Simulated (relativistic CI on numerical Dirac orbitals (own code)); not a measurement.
```
atom Cr  Z=24  charge=4  electrons=20
nucleus A=52  rms_radius_fm=3.6452
hamiltonian dirac-coulomb  breit=on  qed=on  c_scale=1
orbitals kli  potential=per-configuration
slater_scale 0.7
correlation none
mixing on
configurations
  [Ar] 3d2
  [He] 2s2 2p5 3s2 3p6 3d3
end
absorption L2,3 T=10 lorentz=0.4 gauss=0.3
crystal_field Td 10Dq=-13400
```

Multiplet model: relativistic Dirac–Coulomb–Breit theory, one configuration a step, Slater integrals scaled by 0.7, 10 K, Voigt broadening (Lorentzian 0.4 eV, Gaussian 0.3 eV full widths), computed with a radial Dirac CI code.

The L₂,₃ X-ray absorption spectrum that results, with the strongest transitions as sticks:

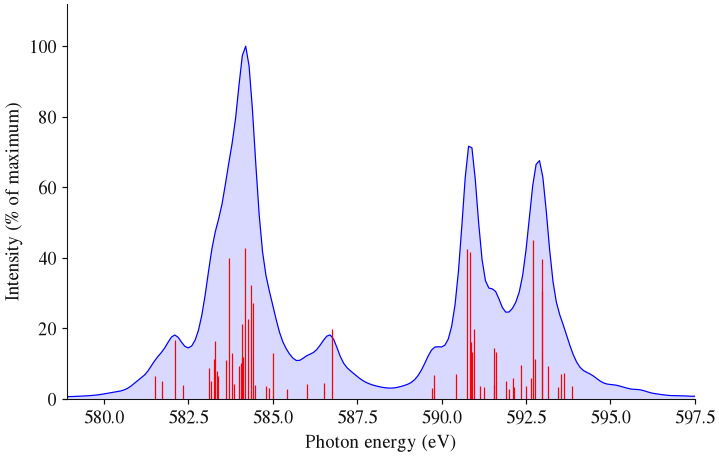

The main maxima lie at 582.1 eV (18), 584.2 eV (100), 586.7 eV (18), 590.8 eV (72) and 592.9 eV (68), heights in % of the largest; the centroid is at 587.8 eV. The ground state has S = 1.00.

Known limits: free-ion energies, so absolute edge positions are off by a few eV from solids.
